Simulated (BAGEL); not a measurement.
**doublet C3H3ClO+ at 6 levels**

Aim: a comparison of 6 runs (UHF/STO-3G, UHF/3-21G, ROHF/6-31G*, UHF/6-31G*, ROHF/cc-pVDZ, UHF/cc-pVDZ) of doublet C3H3ClO+. 

Program for the calculation: BAGEL 1.2.2.

1 further run of the same task is left out (set aside as unsound or not needed).

**1. The system as given**

C3H3ClO+ has 8 atoms, charge +1, and is taken as a doublet. As SMILES of the parent species, `O=C=CCCl`. Geometry: relaxed at GFN2-xTB. This is one conformer, not always the lowest. That shape belongs to the parent species and isn't relaxed for this state.

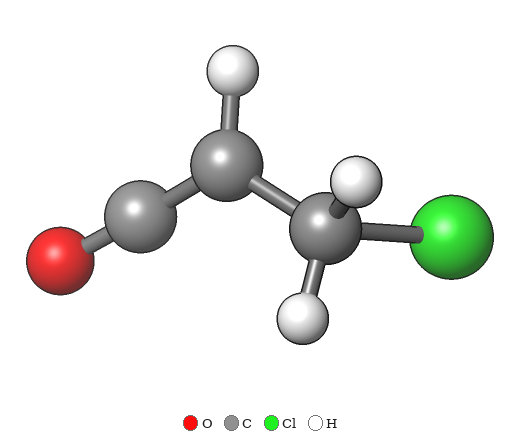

Viewed from a chosen angle; oxygen red, carbon grey, chlorine green, hydrogen white.

**2. A single-point energy at UHF/STO-3G (density fitting with qzvpp-jkfit) (run 1)**

calc.json

```json
{ "bagel": [

{
  "title": "molecule",
  "basis": "sto-3g",
  "df_basis": "qzvpp-jkfit",
  "angstrom": true,
  "geometry": [
    { "atom": "O", "xyz": [    0.628100,   -1.519970,    2.099040 ] },
    { "atom": "C", "xyz": [    0.531250,   -0.690070,    1.295540 ] },
    { "atom": "C", "xyz": [    0.488940,    0.225780,    0.376550 ] },
    { "atom": "C", "xyz": [   -0.321760,    0.126370,   -0.865430 ] },
    { "atom": "Cl", "xyz": [   -1.912040,    0.977560,   -0.675070 ] },
    { "atom": "H", "xyz": [    0.972790,    1.166980,    0.583340 ] },
    { "atom": "H", "xyz": [    0.175060,    0.618630,   -1.699930 ] },
    { "atom": "H", "xyz": [   -0.562340,   -0.905280,   -1.114040 ] }
  ]
},
{
  "title": "uhf",
  "charge": 1,
  "nopen": 1
},
{
  "title": "print",
  "file": "orbitals.molden",
  "orbitals": true
}

]}
```

The run is started by

```console
$ BAGEL_NUM_THREADS=1 BAGEL calc.json > calc.out
```

The log of the run:

```text
* using 1 threads per process

  ===============================================================
  ===============================================================

  *** Geometry ***

  { "atom" : "O", "xyz" : [      1.186937,     -2.872327,      3.966611 ] },
  { "atom" : "C", "xyz" : [      1.003917,     -1.304043,      2.448216 ] },
  { "atom" : "C", "xyz" : [      0.923963,      0.426662,      0.711576 ] },
[... 4 lines of this table left out ...]
  { "atom" : "H", "xyz" : [     -1.062669,     -1.710731,     -2.105230 ] },

  Number of auxiliary basis functions:      484

  Since a DF basis is specified, we compute 2- and 3-index integrals:
    o Being stored without compression. Storage requirement is 0.004 GB

  Number of basis functions:       32
  Number of electrons      :       46

    * METHOD: MOLECULE                             0.40

  *** Open-shell HF ***

  === Nuclear Repulsion ===
   186.9940759702

      * DIIS with orbital gradients will be used.

  === UHF iteration (sto-3g) ===
      0       -641.84059942          0.05069992           0.11
      1       -641.94025753          0.04784581           0.12
      2       -641.98479396          0.03627291           0.12
[... 25 lines of this table left out ...]
     28       -642.07112068          0.00000000           0.13
    * SCF iteration converged.

    * S^2 (UHF) is 0.9288

    * Permanent dipole moment:
           (   -2.230014,     0.902451,    -1.012030) a.u.

    * METHOD: UHF                                  3.36

    * METHOD: PRINT                                0.01

  ===============================================================
```

Wall time 4.5 s (1 thread of Intel Xeon at 2.50GHz (Skylake/Cascade Lake), shared host).

**3. A single-point energy at UHF/3-21G (density fitting with qzvpp-jkfit) (run 2)**

job.json

```json
{ "bagel" : [

{
  "title" : "molecule",
  "basis" : "3-21g",
  "df_basis" : "qzvpp-jkfit",
  "angstrom" : true,
  "geometry" : [
    { "atom" : "O", "xyz" : [       0.628100,      -1.519970,       2.099040 ] },
    { "atom" : "C", "xyz" : [       0.531250,      -0.690070,       1.295540 ] },
    { "atom" : "C", "xyz" : [       0.488940,       0.225780,       0.376550 ] },
    { "atom" : "C", "xyz" : [      -0.321760,       0.126370,      -0.865430 ] },
    { "atom" : "Cl", "xyz" : [      -1.912040,       0.977560,      -0.675070 ] },
    { "atom" : "H", "xyz" : [       0.972790,       1.166980,       0.583340 ] },
    { "atom" : "H", "xyz" : [       0.175060,       0.618630,      -1.699930 ] },
    { "atom" : "H", "xyz" : [      -0.562340,      -0.905280,      -1.114040 ] }
  ]
},

{
  "title" : "uhf",
  "charge" : 1,
  "nopen" : 1
},

{
  "title" : "print",
  "file" : "orbitals.molden",
  "orbitals" : true
}

]}
```

The run is started by

```console
$ BAGEL_NUM_THREADS=1 BAGEL job.json > job.out
```

The log of the run:

```text
* using 1 threads per process

  ===============================================================
  ===============================================================

  *** Geometry ***

  { "atom" : "O", "xyz" : [      1.186937,     -2.872327,      3.966611 ] },
  { "atom" : "C", "xyz" : [      1.003917,     -1.304043,      2.448216 ] },
  { "atom" : "C", "xyz" : [      0.923963,      0.426662,      0.711576 ] },
[... 4 lines of this table left out ...]
  { "atom" : "H", "xyz" : [     -1.062669,     -1.710731,     -2.105230 ] },

  Number of auxiliary basis functions:      484

  Since a DF basis is specified, we compute 2- and 3-index integrals:
    o Being stored without compression. Storage requirement is 0.012 GB

  Number of basis functions:       55
  Number of electrons      :       46

    * METHOD: MOLECULE                             0.45

  *** Open-shell HF ***

  === Nuclear Repulsion ===
   186.9940759702

      * DIIS with orbital gradients will be used.

  === UHF iteration (3-21g) ===
      0       -645.91109268          0.04688271           0.18
      1       -645.96703324          0.04982807           0.21
      2       -645.98248754          0.04688842           0.18
[... 26 lines of this table left out ...]
     29       -646.09183007          0.00000000           0.20
    * SCF iteration converged.

    * S^2 (UHF) is 0.8570

    * Permanent dipole moment:
           (   -2.050671,     0.487920,    -0.539530) a.u.

    * METHOD: UHF                                  5.63

    * METHOD: PRINT                                0.01

  ===============================================================
```

Run time: 6.9 s. Hardware: 1 thread of Intel Xeon at 2.50GHz (Skylake/Cascade Lake), shared host.

Runs 3 to 5 aren't shown in full; the table further down has their settings and results.

**4. A single-point energy at UHF/cc-pVDZ (density fitting with qzvpp-jkfit) (run 6)**

calc.json: that of step 2 with these lines changed.

```diff
@@ -4,3 +4,3 @@
   "title": "molecule",
-  "basis": "sto-3g",
+  "basis": "cc-pvdz.json",
   "df_basis": "qzvpp-jkfit",
@@ -18,12 +18,4 @@
 },
-{
-  "title": "uhf",
-  "charge": 1,
-  "nopen": 1
-},
-{
-  "title": "print",
-  "file": "orbitals.molden",
-  "orbitals": true
-}
+{ "title": "uhf", "charge": 1, "nopen": 1 },
+{ "title": "print", "file": "orbitals.molden", "orbitals": true }
```

The basis set cc-pVDZ is read from a file made from the Basis Set Exchange's data (not shown).

The run is started by

```console
$ BAGEL_NUM_THREADS=1 BAGEL calc.json > calc.out
```

The log of the run:

```text
* using 1 threads per process

  ===============================================================
  ===============================================================

  *** Geometry ***

  { "atom" : "O", "xyz" : [      1.186937,     -2.872327,      3.966611 ] },
  { "atom" : "C", "xyz" : [      1.003917,     -1.304043,      2.448216 ] },
  { "atom" : "C", "xyz" : [      0.923963,      0.426662,      0.711576 ] },
[... 4 lines of this table left out ...]
  { "atom" : "H", "xyz" : [     -1.062669,     -1.710731,     -2.105230 ] },

  Number of auxiliary basis functions:      484

  Since a DF basis is specified, we compute 2- and 3-index integrals:
    o Being stored without compression. Storage requirement is 0.031 GB

  Number of basis functions:       89
  Number of electrons      :       46

    * METHOD: MOLECULE                             0.65

  *** Open-shell HF ***

  === Nuclear Repulsion ===
   186.9940759702

      * DIIS with orbital gradients will be used.

  === UHF iteration (cc-pvdz.json) ===
      0       -649.18350592          0.03061031           0.31
      1       -649.24776960          0.02956116           0.27
      2       -649.27085125          0.02532335           0.25
[... 28 lines of this table left out ...]
     31       -649.38363792          0.00000001           0.35
    * SCF iteration converged.

    * S^2 (UHF) is 0.8304

    * Permanent dipole moment:
           (   -1.941390,     0.424087,    -0.479496) a.u.

    * METHOD: UHF                                 10.64

    * METHOD: PRINT                                0.02

  ===============================================================
```

Run time: 12 s. Hardware: 1 thread of Intel Xeon at 2.50GHz (Skylake/Cascade Lake), shared host.

**5. All runs side by side**

| run | level | energy (Eh) | ⟨S²⟩ | wall time |
| --- | --- | --- | --- | --- |
| 1 | UHF/STO-3G (density fitting with qzvpp-jkfit) | -642.071121 | 0.929 | 4.5 s |
| 2 | UHF/3-21G (density fitting with qzvpp-jkfit) | -646.091830 | 0.857 | 6.9 s |
| 3 | ROHF/6-31G* (density fitting with qzvpp-jkfit, spherical functions) | -649.332727 | 0.750 | 7.5 s |
| 4 | UHF/6-31G* (density fitting with qzvpp-jkfit, spherical functions) | -649.341772 | 0.831 | 10 s |
| 5 | ROHF/cc-pVDZ (density fitting with qzvpp-jkfit) | -649.374561 | 0.750 | 7.8 s |
| 6 | UHF/cc-pVDZ (density fitting with qzvpp-jkfit) | -649.383638 | 0.830 | 12 s |

**6. Results**

```
           quantity          value
run 6: total energy  -649.38364 Eh
        run 6: ⟨S²⟩          0.830
```

**Reading.** In run 1 the basis is minimal, so the values are rough. Spin contamination of the reference: run 1 ⟨S²⟩ = 0.93, run 2 ⟨S²⟩ = 0.86. All runs together took 49 s, the longest 12 s.
